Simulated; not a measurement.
A series of calculations on CH₈AlN

## 1. Relaxation

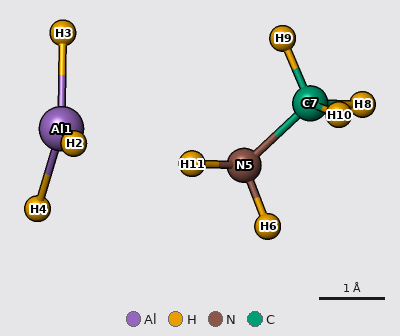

CH₈AlN, before the relaxation. A ball-and-stick model, seen at a tilt.

The run was meant to prepare an end point of a later path (reaction) calculation, from a guessed geometry; whether the relaxed structure still is that end point isn't judged here.

Theory: RKS PBE0/6-31G*.

The input:
```yaml
crystal:
  periodic: [false, false, false]
  atoms:
    - { symbol: Al, position_ang: [-0.016508, 0.444574, -0.345373] }
    - { symbol: H, position_ang: [-0.48532, 0.470992, 1.158116] }
    - { symbol: H, position_ang: [1.507396, 0.754237, -0.698458] }
    - { symbol: H, position_ang: [-1.103854, 0.267844, -1.498281] }
    - { symbol: "N", position_ang: [-0.045343, -2.183338, 1.295657] }
    - { symbol: H, position_ang: [-0.849632, -2.801678, 1.252978] }
    - { symbol: C, position_ang: [1.051945, -2.800004, 2.026334] }
    - { symbol: H, position_ang: [1.387311, -3.695289, 1.493083] }
    - { symbol: H, position_ang: [1.896491, -2.105111, 2.062025] }
    - { symbol: H, position_ang: [0.807458, -3.09148, 3.060245] }
    - { symbol: H, position_ang: [-0.355044, -1.302847, 1.749674] }
basis:
  gaussian: { orbitals: "6-31G*" }
hamiltonian:
  xc: pbe0
relax:
  f_tol: 0.03
  max_steps: 50
```

Command:
```bash
dft run input.yaml --threads 1 --pin off --max-ram 2048MiB --backend cpu --events-out ev --progress --plain --runs-dir out
```

Where does the relaxation end?

Over 17 geometry steps the energy falls by 118.5 kJ/mol. The largest force component goes from 1.1 to 0.023 eV/Å. H3 moves most after the best rigid fit: 1.42 Å. By element the largest moves are H 1.42 Å, Al 0.77 Å, C 0.45 Å, N 0.36 Å. Among the contacts that change: Al1–C7 4.159 → 2.975 Å, Al1–N5 3.098 → 2.062 Å, Al1–H2 1.575 → 1.613 Å, N5–C7 1.455 → 1.474 Å. New bonds form, among them: Al1–N5 (3.10 → 2.06 Å). Among the angles between lasting bonds that change: H3–Al1–H4 120.9° → 117.5°, N5–C7–H10 114.6° → 112.3°, H2–Al1–H3 119.5° → 117.5°.

Step by step:

```csv
step,"E − E(0), kJ/mol","largest force component, eV/Å"
0,0.00,1.0929
1,-24.89,0.9418
2,-47.32,1.1546
3,-73.82,0.8065
4,-92.71,0.7641
5,-104.36,0.5085
6,-111.55,0.2380
7,-113.99,0.3144
8,-114.80,0.3605
9,-115.36,0.1975
10,-115.89,0.0850
11,-116.42,0.2243
12,-116.49,0.2208
13,-118.08,0.0441
14,-118.18,0.0405
15,-118.35,0.0384
16,-118.41,0.0619
17,-118.48,0.0231
```

The structure at the end:

```xyz
11

Al    0.1509   -0.1642    0.0896
H     0.4924    0.8162    1.3235
H     1.3799   -0.6587   -0.8287
H    -1.2868    0.0080   -0.6192
N    -0.2027   -1.9032    1.1399
H    -0.4980   -2.6202    0.4782
C     0.9621   -2.3692    1.9140
H     1.7881   -2.5467    1.2222
H     1.2577   -1.5763    2.6043
H     0.7490   -3.2852    2.4749
H    -0.9977   -1.7424    1.7574
```

After the run, drawn alike:

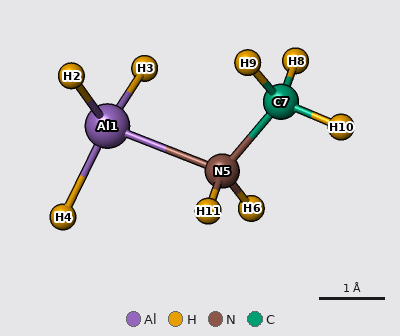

## 2. Relaxation

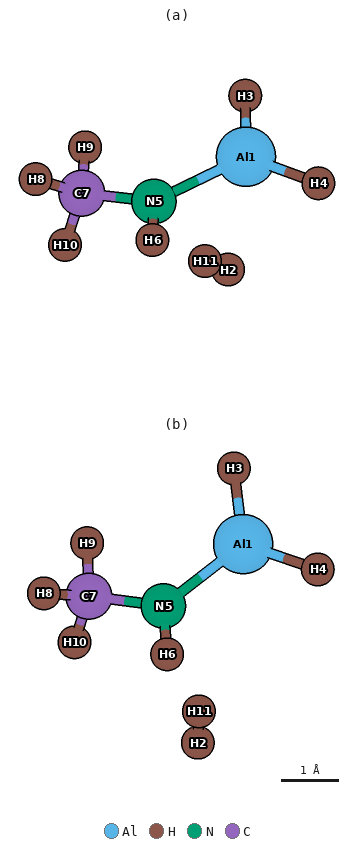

The structure of CH₈AlN before (top) and after (bottom) a relaxation, at one scale.

The picture is a ball-and-stick view, seen from a free direction.

The run was meant to prepare an end point of a later path (reaction) calculation, from a guessed geometry; whether the relaxed structure still is that end point isn't judged here.

Method: RKS PBE0/6-31G* in the program. (no spin polarisation; force threshold 0.03 eV/Å; at most 50 steps)

Question: What changed between the two?

Answer: The energy falls by 5.41 kcal/mol in 18 accepted moves (20 points after the start). The largest force component goes from 1.6 to 0.02 eV/Å. The line search rejected the trial steps at points 12, 19 of the run, counted from 0. The forces were under the threshold at step 14 (counted from 0), but the run went on from there. H2 moves most after the best rigid fit: 1.26 Å. Largest moves by element: H 1.26 Å, Al 0.45 Å, N 0.23 Å, C 0.17 Å. Near-neighbour distances that change, for instance: Al1–N5 1.864 → 1.782 Å, H2–H11 0.711 → 0.746 Å, N5–C7 1.445 → 1.450 Å, Al1–H3 1.587 → 1.592 Å.

Limits of the set-up: the start holds two separate molecules, 2.3 Å apart at their closest, whose relative position is a soft coordinate and is computed without a dispersion correction.

## 3. Path

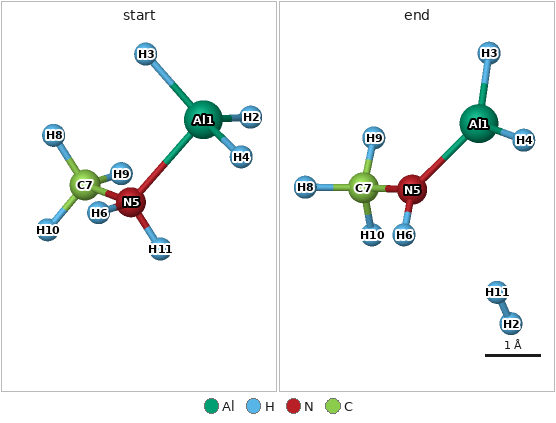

The two relaxed end points of a path for CH₈AlN. The picture is a ball-and-stick view, seen from a free direction.

These are results of an electronic-structure code, RKS PBE0/6-31G*, not measurements.

Run with 7 movable images; climbing image; force threshold 0.05 eV/Å; iteration limit 60.

Start:
```xyz
11

Al    0.0905   -0.2016    0.0548
H     0.4435    0.8269    1.2456
H     1.3039   -0.6963   -0.8839
H    -1.3713   -0.0873   -0.6155
N    -0.1886   -1.9131    1.1706
H    -0.4852   -2.6583    0.5416
C     1.0098   -2.3252    1.9238
H     1.8192   -2.5055    1.2134
H     1.3057   -1.5032    2.5790
H     0.8362   -3.2272    2.5201
H    -0.9688   -1.7511    1.8064
```

End:
```xyz
11

Al    0.2705   -0.8007   -0.6675
H    -1.1052   -0.0222    3.2861
H     1.7067   -0.1740   -0.9475
H    -1.0494   -0.4996   -1.5041
N     0.1233   -1.9331    0.7000
H    -0.7748   -2.3582    0.9003
C     1.1577   -2.3939    1.6049
H     1.3076   -3.4812    1.5476
H     2.1097   -1.9183    1.3469
H     0.9375   -2.1405    2.6519
H    -0.8886   -0.3204    2.6373
```

What barrier does the band find between them, and by what path?

Answer. The highest point, image 4, lies 36.4 kcal/mol above the start and 19.0 kcal/mol above the end; the end is at +17.3 kcal/mol relative to the start. Breaking: Al1–H2 (1.61 → 1.84 at the top → 4.26 Å), N5–H11 (1.02 → 1.46 at the top → 2.72 Å). Forming: H2–H11 (2.99 → 0.97 at the top → 0.75 Å). The band converged in 13 iterations, with a climbing image at the top. At the top, the vibrational analysis gives one imaginary mode (1249i cm⁻¹), as a transition state must have.

Energies of the converged images:

```json
{"image": "0", "path (Å)": "0.00", "E (kcal/mol)": "0.0"}
{"image": "1", "path (Å)": "0.86", "E (kcal/mol)": "0.4"}
{"image": "2", "path (Å)": "1.72", "E (kcal/mol)": "1.0"}
{"image": "3", "path (Å)": "2.58", "E (kcal/mol)": "5.4"}
{"image": "4", "path (Å)": "3.44", "E (kcal/mol)": "36.4"}
{"image": "5", "path (Å)": "4.41", "E (kcal/mol)": "20.4"}
{"image": "6", "path (Å)": "5.38", "E (kcal/mol)": "17.8"}
{"image": "7", "path (Å)": "6.34", "E (kcal/mol)": "17.5"}
{"image": "8", "path (Å)": "7.31", "E (kcal/mol)": "17.3"}
```

The geometry at the top of the path:

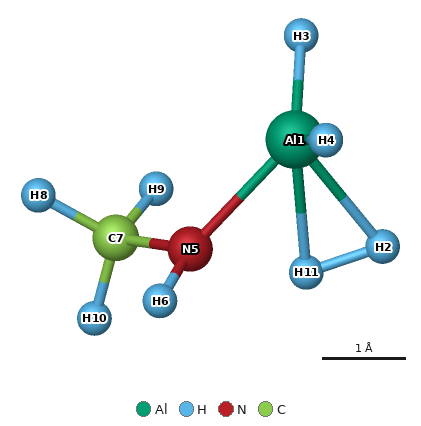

Wall times: PBE0/6-31G* relaxation (2 runs, 11 atoms), 34 to 35 s each; PBE0/6-31G* vibrational analysis, 83 s; PBE0/6-31G* path search (11 atoms), 2.5 min. They ran on one thread of Intel Xeon 6975P-C (Granite Rapids). The times give a sense of scale, and aren't a controlled comparison. The hosts were shared, so the times are rough. The program was a development build.
